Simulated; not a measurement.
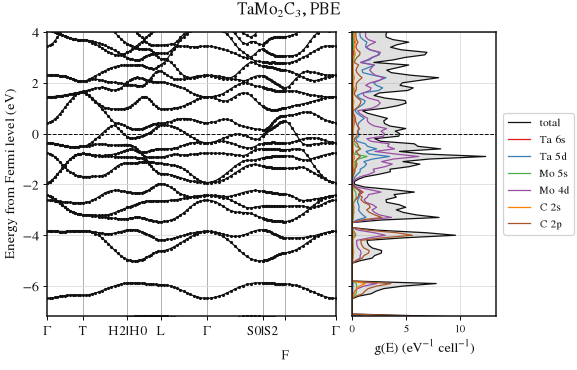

Band structure and density of states. Energies are counted from the Fermi level. The partial curves are projected on Löwdin-orthogonalised atomic shells.

The material is TaMo$_{2}$C$_{3}$, space group R3m (No. 160), 6 atoms in the cell.

Level of theory: DFT PBE, scalar-relativistic, plane waves, PAW, no spin polarisation, 12×12×12 k mesh.

### Does this material conduct, going by its bands?

A metal: 1 band crosses the Fermi level along this path.

### What is the density of states at the Fermi level?

The density of states at the Fermi level isn't well fixed here: it changes fast, and within 0.3 eV it runs from 2.1 to 5 per eV and cell.

### Which states dominate at the Fermi level?

By projected weight, the states within 0.3 eV of the Fermi level are Mo 4d (70 %) and Ta 5d (15 %).

### Where is the tallest peak in the window, and which states make it?

The tallest peak in the window is at −0.9 eV; by projected weight it is Mo 4d (55 %) and Ta 5d (25 %).

The structure is an invented one, so it need not be a known or stable phase. Spin-orbit coupling is left out, which matters for Ta.

The PBE single point behind this (6 atoms in its input) took 5.1 min on one thread of Intel Xeon Platinum 8259CL (Skylake/Cascade Lake), with a peak memory of 1.2 GiB. Launch command: `dft run input.yaml --threads 1 --pin off --max-ram 2560MiB --backend cpu --events-out ev --progress --plain --runs-dir out`. The host was shared, and the program was a development build.
